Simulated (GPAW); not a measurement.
Run report: CH4GeS, property calculation

System: CH4GeS.
Method: WC/sz(dzp), RKS, scalar-relativistic datasets + spin-orbit (GPAW 26.7.0).

The geometry comes from this level: GFN2-xTB.

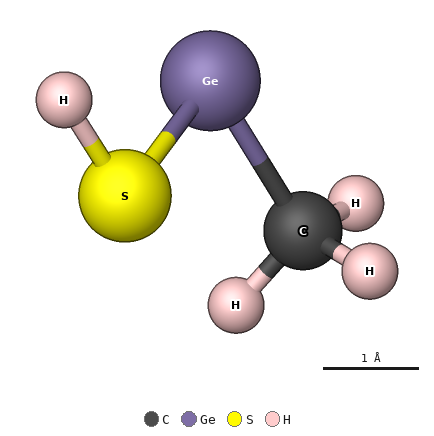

*The structure as given in the input (ball-and-stick view, seen at a tilt). Sticks mark near contacts.*

Bond lengths as drawn: C–Ge 2.03 Å, C–H 1.09 Å, Ge–S 2.24 Å and H–S 1.33 Å.

**The input (mol.py)**
```python
import numpy as np
from ase.io import read
from ase.units import Debye
from gpaw import GPAW, setup_paths
from gpaw.atom.configurations import parameters
from gpaw.atom.generator import Generator
from gpaw.spinorbit import soc_eigenstates

atoms = read('mol.xyz')
atoms.center(vacuum=4.5)

for symbol in ['C', 'Ge', 'H', 'S']:
    Generator(symbol, xcname='WC', scalarrel=True, nofiles=True, txt=None).run(**parameters[symbol])
setup_paths.insert(0, '.')

dft = GPAW(mode='lcao',
           maxiter=100,
           xc='WC',
           symmetry='off',
           occupations={'name': 'fermi-dirac', 'width': 0.05},
           h=0.2,
           basis='sz(dzp)',
           txt='-')
atoms.calc = dft

energy = atoms.get_potential_energy()
print(f'Energy                  {energy:.5f} eV')
forces = atoms.get_forces()
print('Forces (eV/Ang)')
for symbol, f in zip(atoms.symbols, forces):
    print(f'{symbol:2} {f[0]:9.4f} {f[1]:9.4f} {f[2]:9.4f}')
dipole = atoms.get_dipole_moment() / Debye
print(f'Dipole = {np.linalg.norm(dipole):.3f} D')

soc = soc_eigenstates(dft)
soc_levels = soc.eigenvalues()[0]
print('Levels with spin-orbit coupling (eV):')
print(soc_levels.round(3))
```

**File mol.xyz**
```
7

C     -0.875510     0.680680    -0.269230
Ge     0.250340    -0.072560     1.241770
S      1.557410    -1.286260    -0.117360
H     -1.347830    -0.123260    -0.833660
H     -0.253720     1.246550    -0.962490
H     -1.658460     1.343020     0.099640
H      2.327770    -1.788160     0.841340
```

Hardware: 1 thread of Arm Neoverse V1, 24 GiB of memory available, shared host.

Run as:
```bash
python mol.py > mol.log
```

**The program's output**
```
__  _  _
 | _ |_)|_||  |
 |__||  | ||/\| - 26.7.0

units:  Angstrom and eV
cores:  1
OpenMP: False

Versions:
  Python: 3.12.14
  ASE:    3.29.0
  Numpy:  2.5.5
  Scipy:  1.18.1
  Libxc:  7.0.0

        _gpaw.cpython-312-aarch64-linux-gnu.so

Input parameters:
  mode=LCAO(),
  basis={'default': 'sz(dzp)'},
  h=0.2,
  maxiter=100,
  occupations=Occupations(name='fermi-dirac', width=0.05),
  symmetry=Symmetry(point_group=False, time_reversal=False),
  xc=XC(name='WC')
        .-------------------------------.
       /|                               |
      / |                               |
     /  |                               |
    /   |                               |
   /    |                               |
  /     |                               |
 *      |                               |
 |      |                               |
 |      |           Ge                  |
 |      |       H C                     |
 |      |           H  S H              |
 |      |       H                       |
 |      |                               |
 |      .-------------------------------.
 |     /                               /
 |    /                               /
 |   /                               /
 |  /                               /
 | /                               /
 |/                               /
 *-------------------------------*

Atoms  # Å, Bohr magnetons
|   | symbol |        x |        y |        z |    initial magnetic moments |
|---|--------|----------|----------|----------|-----------------------------|
| 0 |      C | 5.282950 | 6.968840 | 5.193260 | ( 0.0000,  0.0000,  0.0000) |
| 1 |     Ge | 6.408800 | 6.215600 | 6.704260 | ( 0.0000,  0.0000,  0.0000) |
| 2 |      S | 7.715870 | 5.001900 | 5.345130 | ( 0.0000,  0.0000,  0.0000) |
| 3 |      H | 4.810630 | 6.164900 | 4.628830 | ( 0.0000,  0.0000,  0.0000) |
| 4 |      H | 5.904740 | 7.534710 | 4.500000 | ( 0.0000,  0.0000,  0.0000) |
| 5 |      H | 4.500000 | 7.631180 | 5.562130 | ( 0.0000,  0.0000,  0.0000) |
| 6 |      H | 8.486230 | 4.500000 | 6.303830 | ( 0.0000,  0.0000,  0.0000) |

Unit cell  # Å
| periodic |         x |         y |         z |   lengths |    angles |
|----------|-----------|-----------|-----------|-----------|-----------|
|       no | 12.986230 |  0.000000 |  0.000000 | 12.986230 | 90.000000 |
|       no |  0.000000 | 12.131180 |  0.000000 | 12.131180 | 90.000000 |
|       no |  0.000000 |  0.000000 | 11.204260 | 11.204260 | 90.000000 |

Number of symmetries: 1
Symmetry operations  # r_c * U_cc + t_c -> r_c
|   | kind |            matrix            |
|---|------|------------------------------|
| 0 |  E   |  1, 0, 0,  0, 1, 0,  0, 0, 1 |

BZ-sampling:
  Number of BZ points: 1
  Number of IBZ points: 1

  Monkhorst-Pack size: [1, 1, 1]
  Monkhorst-Pack shift: [0, 0, 0]

K-points  # in reciprocal-cell coordinates
|   |                                coordinates |     weight |
|---|--------------------------------------------|------------|
| 0 | (  0.00000000,   0.00000000,   0.00000000) | 1.00000000 |

basis functions: 16
Spin-components: 1 (collinear spins)
Bands:           15
Projectors:      27
Spin-degeneracy: 2
Datatype:        <class 'float'>

  Storage: CPU
  Wave functions: 1_920 bytes (1_920 per core)

Parallelization:
  kpt:    1
  domain: 1
  band:   1

Density:
  Valence electrons: 18.0
  Components: 1
  Grid points: [64 60 56]
  Charge: 0.0  # |e|

Potential:
  Grid points: [64 60 56]

species:
  C:
    name:    Carbon
    Z:       6.0
    valence: 4
    core:    2
    charge:  0.0  # [|e|]
    file:    C.WC
    compensation charges:
      type: gauss
      rc: 0.20  # [Å]
      lmax: 2
    cutoffs:
      filter: 1.14  # [Å]
      core: 1.14  # [Å]
    projectors
    | kind |    occ | energy [eV] | rcut [Å] |
    |------|--------|-------------|----------|
    |   2s |  2.000 |     -13.666 |    0.635 |
    |   2p |  2.000 |      -5.241 |    0.635 |
    |    s |        |      13.545 |    0.635 |
    |    p |        |      21.971 |    0.635 |
    |    d |        |       0.000 |    0.635 |

    LCAO basis set for C:
      Name: sz(dzp)
      File: C.dzp.basis.gz
      Number of radial functions: 2
      Number of spherical harmonics: 4
        l=0, rc=5.5469 Bohr: 2s-sz confined orbital
        l=1, rc=6.6719 Bohr: 2p-sz confined orbital
      Number of RI-basis functions 0

  Ge:
    name:    Germanium
    Z:       32.0
    valence: 4
    core:    28
    charge:  0.0  # [|e|]
    file:    Ge.WC
    compensation charges:
      type: gauss
      rc: 0.32  # [Å]
      lmax: 2
    cutoffs:
      filter: 1.77  # [Å]
      core: 3.42  # [Å]
    projectors
    | kind |    occ | energy [eV] | rcut [Å] |
    |------|--------|-------------|----------|
    |   4s |  2.000 |     -11.762 |    1.005 |
    |   4p |  2.000 |      -3.894 |    1.005 |
    |    s |        |      15.449 |    1.005 |
    |    p |        |      23.318 |    1.005 |
    |    d |        |       0.000 |    1.005 |

    LCAO basis set for Ge:
      Name: sz(dzp)
      File: Ge.dzp.basis.gz
      Number of radial functions: 2
      Number of spherical harmonics: 4
        l=0, rc=6.6406 Bohr: 4s-sz confined orbital
        l=1, rc=8.9688 Bohr: 4p-sz confined orbital
      Number of RI-basis functions 0

  S:
    name:    Sulfur
    Z:       16.0
    valence: 6
    core:    10
    charge:  0.0  # [|e|]
    file:    S.WC
    compensation charges:
      type: gauss
      rc: 0.24  # [Å]
      lmax: 2
    cutoffs:
      filter: 1.77  # [Å]
      core: 1.66  # [Å]
    projectors
    | kind |    occ | energy [eV] | rcut [Å] |
    |------|--------|-------------|----------|
    |   3s |  2.000 |     -17.205 |    0.974 |
    |   3p |  4.000 |      -6.981 |    0.979 |
    |    s |        |      10.007 |    0.974 |
    |    p |        |      20.231 |    0.979 |
    |    d |        |       0.000 |    0.900 |

    LCAO basis set for S:
      Name: sz(dzp)
      File: S.dzp.basis.gz
      Number of radial functions: 2
      Number of spherical harmonics: 4
        l=0, rc=5.5156 Bohr: 3s-sz confined orbital
        l=1, rc=6.9375 Bohr: 3p-sz confined orbital
      Number of RI-basis functions 0

  H:
    name:    Hydrogen
    Z:       1.0
    valence: 1
    core:    0
    charge:  0.0  # [|e|]
    file:    H.WC
    compensation charges:
      type: gauss
      rc: 0.15  # [Å]
      lmax: 2
    cutoffs:
      filter: 0.85  # [Å]
      core: 0.53  # [Å]
    projectors
    | kind |    occ | energy [eV] | rcut [Å] |
    |------|--------|-------------|----------|
    |   1s |  1.000 |      -6.369 |    0.476 |
    |    s |        |      20.842 |    0.476 |
    |    p |        |       0.000 |    0.476 |

    LCAO basis set for H:
      Name: sz(dzp)
      File: H.dzp.basis.gz
      Number of radial functions: 1
      Number of spherical harmonics: 1
        l=0, rc=6.4219 Bohr: 1s-sz confined orbital
      Number of RI-basis functions 0

Reference energy: -69009.165449  # eV

eigensolver:
  <gpaw.new.lcao.eigensolver.LCAOEigensolver object at 0xf619ffaae390>
density mixing:
  MSR1-Mixer
  Pratt-step length: 0.05
  Maximum mixing coefficient: 0.75
  Old densities: 10
  SVD Regularization: 0.005
  Good broyden scale: 1.0
  Trust region scale: 1.0
  Backstep threshold: 4.0
  History deletion threshold: 6.0
  Fourier metric: weight=20.0, sigma=0.015

occupation numbers:
  Fermi-Dirac:
    width: 0.0500  # eV

FastPoissonSolver using
    Stencil: 6*3+1=19 point O(h^6) finite-difference Laplacian
    FFT axes: []
    FST axes: [np.int64(2), np.int64(1), np.int64(0)]

xc functional:
  name: WC with 2 nearest neighbor stencil
interpolation: tri-quintic # 5. degree polynomial

        .-------------------------------.
       /|                               |
      / |                               |
     /  |                               |
    /   |                               |
   /    |                               |
  /     |                               |
 *      |                               |
 |      |                               |
 |      |           Ge                  |
 |      |       H C                     |
 |      |           H  S H              |
 |      |       H                       |
 |      |                               |
 |      .-------------------------------.
 |     /                               /
 |    /                               /
 |   /                               /
 |  /                               /
 | /                               /
 |/                               /
 *-------------------------------*

Atoms  # Å, Bohr magnetons
|   | symbol |        x |        y |        z |    initial magnetic moments |
|---|--------|----------|----------|----------|-----------------------------|
| 0 |      C | 5.282950 | 6.968840 | 5.193260 | ( 0.0000,  0.0000,  0.0000) |
| 1 |     Ge | 6.408800 | 6.215600 | 6.704260 | ( 0.0000,  0.0000,  0.0000) |
| 2 |      S | 7.715870 | 5.001900 | 5.345130 | ( 0.0000,  0.0000,  0.0000) |
| 3 |      H | 4.810630 | 6.164900 | 4.628830 | ( 0.0000,  0.0000,  0.0000) |
| 4 |      H | 5.904740 | 7.534710 | 4.500000 | ( 0.0000,  0.0000,  0.0000) |
| 5 |      H | 4.500000 | 7.631180 | 5.562130 | ( 0.0000,  0.0000,  0.0000) |
| 6 |      H | 8.486230 | 4.500000 | 6.303830 | ( 0.0000,  0.0000,  0.0000) |

Unit cell  # Å
| periodic |         x |         y |         z |   lengths |    angles |
|----------|-----------|-----------|-----------|-----------|-----------|
|       no | 12.986230 |  0.000000 |  0.000000 | 12.986230 | 90.000000 |
|       no |  0.000000 | 12.131180 |  0.000000 | 12.131180 | 90.000000 |
|       no |  0.000000 |  0.000000 | 11.204260 | 11.204260 | 90.000000 |

Number of symmetries: 1
Symmetry operations  # r_c * U_cc + t_c -> r_c
|   | kind |            matrix            |
|---|------|------------------------------|
| 0 |  E   |  1, 0, 0,  0, 1, 0,  0, 0, 1 |

BZ-sampling:
  Number of BZ points: 1
  Number of IBZ points: 1

  Monkhorst-Pack size: [1, 1, 1]
  Monkhorst-Pack shift: [0, 0, 0]

K-points  # in reciprocal-cell coordinates
|   |                                coordinates |     weight |
|---|--------------------------------------------|------------|
| 0 | (  0.00000000,   0.00000000,   0.00000000) | 1.00000000 |

basis functions: 16
Spin-components: 1 (collinear spins)
Bands:           15
Projectors:      27
Spin-degeneracy: 2
Datatype:        <class 'float'>

  Storage: CPU
  Wave functions: 1_920 bytes (1_920 per core)

Parallelization:
  kpt:    1
  domain: 1
  band:   1

Density:
  Valence electrons: 18.0
  Components: 1
  Grid points: [64 60 56]
  Charge: 0.0  # |e|

Potential:
  Grid points: [64 60 56]

species:
  C:
    name:    Carbon
    Z:       6.0
    valence: 4
    core:    2
    charge:  0.0  # [|e|]
    file:    C.WC
    compensation charges:
      type: gauss
      rc: 0.20  # [Å]
      lmax: 2
    cutoffs:
      filter: 1.14  # [Å]
      core: 1.14  # [Å]
    projectors
    | kind |    occ | energy [eV] | rcut [Å] |
    |------|--------|-------------|----------|
    |   2s |  2.000 |     -13.666 |    0.635 |
    |   2p |  2.000 |      -5.241 |    0.635 |
    |    s |        |      13.545 |    0.635 |
    |    p |        |      21.971 |    0.635 |
    |    d |        |       0.000 |    0.635 |

    LCAO basis set for C:
      Name: sz(dzp)
      File: C.dzp.basis.gz
      Number of radial functions: 2
      Number of spherical harmonics: 4
        l=0, rc=5.5469 Bohr: 2s-sz confined orbital
        l=1, rc=6.6719 Bohr: 2p-sz confined orbital
      Number of RI-basis functions 0

  Ge:
    name:    Germanium
    Z:       32.0
    valence: 4
    core:    28
    charge:  0.0  # [|e|]
    file:    Ge.WC
    compensation charges:
      type: gauss
      rc: 0.32  # [Å]
      lmax: 2
    cutoffs:
      filter: 1.77  # [Å]
      core: 3.42  # [Å]
    projectors
    | kind |    occ | energy [eV] | rcut [Å] |
    |------|--------|-------------|----------|
    |   4s |  2.000 |     -11.762 |    1.005 |
    |   4p |  2.000 |      -3.894 |    1.005 |
    |    s |        |      15.449 |    1.005 |
    |    p |        |      23.318 |    1.005 |
    |    d |        |       0.000 |    1.005 |

    LCAO basis set for Ge:
      Name: sz(dzp)
      File: Ge.dzp.basis.gz
      Number of radial functions: 2
      Number of spherical harmonics: 4
        l=0, rc=6.6406 Bohr: 4s-sz confined orbital
        l=1, rc=8.9688 Bohr: 4p-sz confined orbital
      Number of RI-basis functions 0

  S:
    name:    Sulfur
    Z:       16.0
    valence: 6
    core:    10
    charge:  0.0  # [|e|]
    file:    S.WC
    compensation charges:
      type: gauss
      rc: 0.24  # [Å]
      lmax: 2
    cutoffs:
      filter: 1.77  # [Å]
      core: 1.66  # [Å]
    projectors
    | kind |    occ | energy [eV] | rcut [Å] |
    |------|--------|-------------|----------|
    |   3s |  2.000 |     -17.205 |    0.974 |
    |   3p |  4.000 |      -6.981 |    0.979 |
    |    s |        |      10.007 |    0.974 |
    |    p |        |      20.231 |    0.979 |
    |    d |        |       0.000 |    0.900 |

    LCAO basis set for S:
      Name: sz(dzp)
      File: S.dzp.basis.gz
      Number of radial functions: 2
      Number of spherical harmonics: 4
        l=0, rc=5.5156 Bohr: 3s-sz confined orbital
        l=1, rc=6.9375 Bohr: 3p-sz confined orbital
      Number of RI-basis functions 0

  H:
    name:    Hydrogen
    Z:       1.0
    valence: 1
    core:    0
    charge:  0.0  # [|e|]
    file:    H.WC
    compensation charges:
      type: gauss
      rc: 0.15  # [Å]
      lmax: 2
    cutoffs:
      filter: 0.85  # [Å]
      core: 0.53  # [Å]
    projectors
    | kind |    occ | energy [eV] | rcut [Å] |
    |------|--------|-------------|----------|
    |   1s |  1.000 |      -6.369 |    0.476 |
    |    s |        |      20.842 |    0.476 |
    |    p |        |       0.000 |    0.476 |

    LCAO basis set for H:
      Name: sz(dzp)
      File: H.dzp.basis.gz
      Number of radial functions: 1
      Number of spherical harmonics: 1
        l=0, rc=6.4219 Bohr: 1s-sz confined orbital
      Number of RI-basis functions 0

Reference energy: -69009.165449  # eV

eigensolver:
  <gpaw.new.lcao.eigensolver.LCAOEigensolver object at 0xf619ff94e390>
density mixing:
  MSR1-Mixer
  Pratt-step length: 0.05
  Maximum mixing coefficient: 0.75
  Old densities: 10
  SVD Regularization: 0.005
  Good broyden scale: 1.0
  Trust region scale: 1.0
  Backstep threshold: 4.0
  History deletion threshold: 6.0
  Fourier metric: weight=20.0, sigma=0.015

occupation numbers:
  Fermi-Dirac:
    width: 0.0500  # eV

FastPoissonSolver using
    Stencil: 6*3+1=19 point O(h^6) finite-difference Laplacian
    FFT axes: []
    FST axes: [np.int64(2), np.int64(1), np.int64(0)]

xc functional:
  name: WC with 2 nearest neighbor stencil
interpolation: tri-quintic # 5. degree polynomial

Initialization done in: 3.756 s

convergence criteria:
- Maximum [total energy] change in last 3 cyles: 0.0005 eV / valence electron
- Maximum integral of absolute [dens]ity change: 0.0001 electrons / valence electron
- Maximum integral of absolute [eigenst]ate change: 4e-08 eV^2 / valence electron
maximum number of iterations: 100

SCF iterations
|iter     |     time |      energy | eigst |  dens |
|---------|----------|-------------|-------|-------|
|iter:   1| 00:00:04 |  -27.287657 |      c|       |
|iter:   2| 00:00:05 |  -27.055544 |      c| -0.86 |
|iter:   3| 00:00:05 |  -26.083534 |      c| -0.89 |
|iter:   4| 00:00:06 |  -26.054784 |      c| -1.53 |
|iter:   5| 00:00:07 |  -26.050204 |      c| -1.93 |
|iter:   6| 00:00:08 |  -26.050066c|      c| -2.69 |
|iter:   7| 00:00:08 |  -26.050017c|      c| -2.99 |
|iter:   8| 00:00:09 |  -26.050016c|      c| -3.85 |
|iter:   9| 00:00:10 |  -26.050016c|      c| -4.47c|

Converged in 9 steps
SCF loop duration: 5.656 s (0.628 s/step)
Energy contributions relative to reference atoms: (reference = -69009.165449)

Energy contributions:
  Kinetic:          19.787797
  Coulomb:         -23.070949
  Zero:              0.129109
  External:          0.000000
  Xc:              -22.895973
  Entropy:          -0.000000
  Spinorbit:         0.000000
  ----------------------------
  Free energy:     -26.050016
  Extrapolated:    -26.050016

dipole moment: (0.018132, 0.017628, 0.271194)  # |e|*Ang

Fermi level: -4.784
Eigenvalues  # (at kpt = [0.000, 0.000, 0.000])
| band index |      eig [eV] | occ [0-2] |
|------------|---------------|-----------|
|          0 |       -19.536 |     2.000 |
|          1 |       -18.322 |     2.000 |
|          2 |       -13.188 |     2.000 |
|          3 |       -11.193 |     2.000 |
|          4 |       -11.114 |     2.000 |
|          5 |        -9.973 |     2.000 |
|          6 |        -8.348 |     2.000 |
|          7 |        -7.145 |     2.000 |
|          8 |        -6.197 |     2.000 |
|          9 |        -3.554 |     0.000 |
|         10 |        -0.342 |     0.000 |
|         11 |         0.868 |     0.000 |
|         12 |         1.505 |     0.000 |
|         13 |         5.422 |     0.000 |
|         14 |         5.905 |     0.000 |

Gap: 2.643 eV
Transition (v -> c):
  (s=0, k=0, n=8, [0.00, 0.00, 0.00]) -> (s=0, k=0, n=9, [0.00, 0.00, 0.00])
No difference between direct/indirect transitions
vacuum-level: 0.000  # V
Energy                  -26.05002 eV

Forces  # eV/Ang
|        x |        y |        z |
|----------|----------|----------|
|  1.96201 | -1.35943 |  2.49146 |  # C    0
| -0.87890 |  0.86848 |  1.53840 |  # Ge   1
| -2.10213 |  1.10157 | -4.93446 |  # S    2
| -1.47538 | -2.41679 | -1.81178 |  # H    3
|  1.86920 |  1.75248 | -2.21505 |  # H    4
| -2.33714 |  1.98014 |  1.16149 |  # H    5
|  2.96874 | -1.95157 |  3.75057 |  # H    6

Force computation time: 0.075  # s
Forces (eV/Ang)
C     1.9620   -1.3594    2.4915
Ge   -0.8789    0.8685    1.5384
S    -2.1021    1.1016   -4.9345
H    -1.4754   -2.4168   -1.8118
H     1.8692    1.7525   -2.2151
H    -2.3371    1.9801    1.1615
H     2.9687   -1.9516    3.7506
Dipole = 1.308 D
Levels with spin-orbit coupling (eV):
[-19.536 -19.536 -18.322 -18.322 -13.188 -13.188 -11.193 -11.193 -11.114
 -11.114  -9.973  -9.973  -8.349  -8.349  -7.145  -7.145  -6.197  -6.197
  -3.554  -3.554  -0.343  -0.343   0.869   0.869   1.507   1.507   5.422
   5.422   5.905   5.905]
```

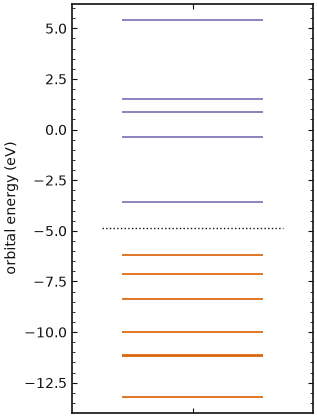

*Orbital energies near the frontier; the dotted line parts filled from empty levels, and levels within 0.02 eV of each other stand side by side.*

Highest filled −6.20 eV, lowest empty −3.55 eV, 2.65 eV apart.

**Summary**

| quantity | value |
| --- | --- |
| outcome | converged |
| energy relative to the program's reference atoms | −26.0500 eV |
| basis functions | 16 |
| largest force | 5.476 eV/Å |
| HOMO | −6.20 eV |
| LUMO | −3.55 eV |
| dipole moment | 1.31 D |
| wall time | 12 s |
| peak memory | 0.53 GiB |

**Notes**

Further notes kept with the run: datasets made with stock radii, not tested.
